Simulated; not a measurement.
# Band structures of ZrSeS and HfSeS

ZrSeS and HfSeS in single layers of one structure, both computed with PBE and spin–orbit coupling. They differ in one element alone, Zr and Hf, which stand in one column of the periodic table. Each panel has its zero at its own valence-band top.

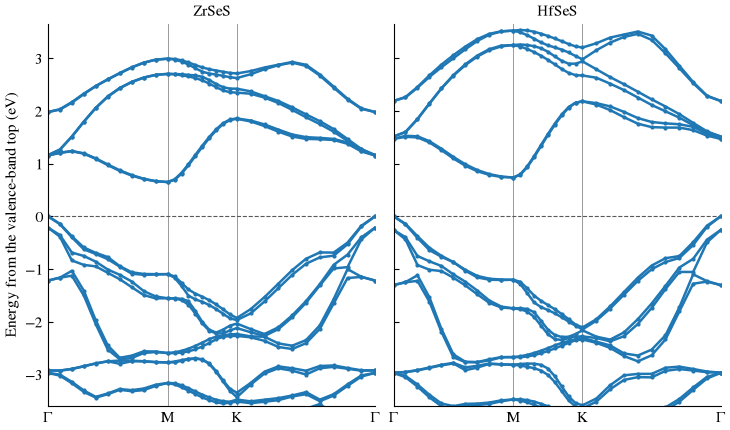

| compound | a (Å) | gap on the path (eV) | kind | valence top | conduction bottom |
| --- | --- | --- | --- | --- | --- |
| ZrSeS | 3.75 | 0.65 | indirect | Γ | M |
| HfSeS | 3.72 | 0.74 | indirect | Γ | M |

From ZrSeS to HfSeS the gap rises, from 0.65 to 0.74 eV. Both gaps are indirect on this path. Spin–orbit coupling is included.

What the underlying runs cost (SCF and bands, PBE, spin-orbit, 3 atoms, k-mesh 9×9×1, cutoff 420 eV), on shared hosts:

| formula | hardware | wall time |
| --- | --- | --- |
| ZrSeS | 4 threads of Arm Neoverse V1 | 42 s |
| HfSeS | 4 threads of Arm Neoverse V2 | 42 s |
